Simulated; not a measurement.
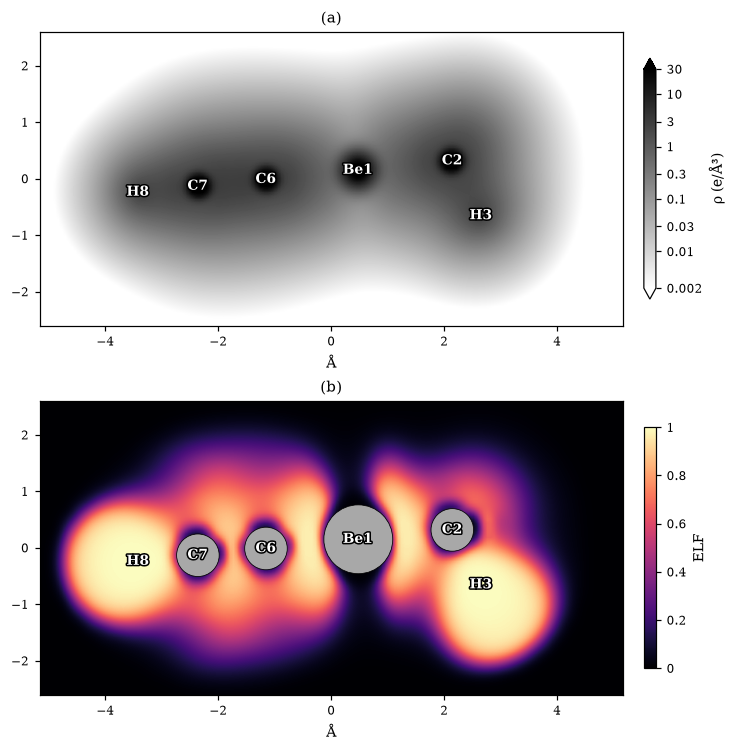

C3H4Be (BeMe(CCH)). (a) electron density; (b) electron localisation function on the plane of atoms Be1, C2 and H3. Grey discs cover the atomic cores in the ELF map.

Geometry: PBE0-D4/def2-TZVP.

Theory: RKS PBE0-D4/def2-TZVP.

Input

```
crystal:
  periodic: [false, false, false]
  atoms:
    - {symbol: Be, position_ang: [-0.000169, -0.000347, 0.062218]}
    - {symbol: C, position_ang: [-0.007109, -0.019188, 1.734956]}
    - {symbol: H, position_ang: [-0.841786, 0.557840, 2.147419]}
    - {symbol: H, position_ang: [0.911411, 0.406564, 2.153087]}
    - {symbol: H, position_ang: [-0.096127, -1.036041, 2.132288]}
    - {symbol: C, position_ang: [0.006501, 0.017613, -1.580357]}
    - {symbol: C, position_ang: [0.011474, 0.030930, -2.791521]}
    - {symbol: H, position_ang: [0.015795, 0.042628, -3.858090]}
basis:
  gaussian: {orbitals: def2-TZVP, initial_orbitals: start.molden}
hamiltonian: {xc: pbe0, dispersion: d4}
scf: {omitted_lower_state_checks: [starts]}
output: {orbitals: {seedname: orbitals}}
```

Launched as:

```sh
dft run in.yaml --threads 4 --pin off --events-out ev --progress --plain --max-ram 3916MiB
```

Question: What does the map show?

Answer: The plane passes through Be, C and H nuclei.
C–C (1.21 Å): the density is about 2.9 e/Å³ at the midpoint; the ELF peaks at about 0.85 between the atoms (a short, multiple covalent bond).
C–Be (1.64 Å): the density is about 1 e/Å³ at the midpoint; the ELF peaks at about 0.95 between the atoms, as expected for a shared but strongly polarised pair.
C–H (1.07 Å): ρ is about 2.2 e/Å³ halfway; the ELF climbs to about 1 towards the hydrogen, as it does in any bond to H; an ordinary covalent bond to hydrogen.

Run time: the PBE0-D4/def2-TZVP single point behind this (8 atoms in its input) took 0.85 s on 4 threads of Arm Neoverse V1. The host was shared, and the program was a development build.
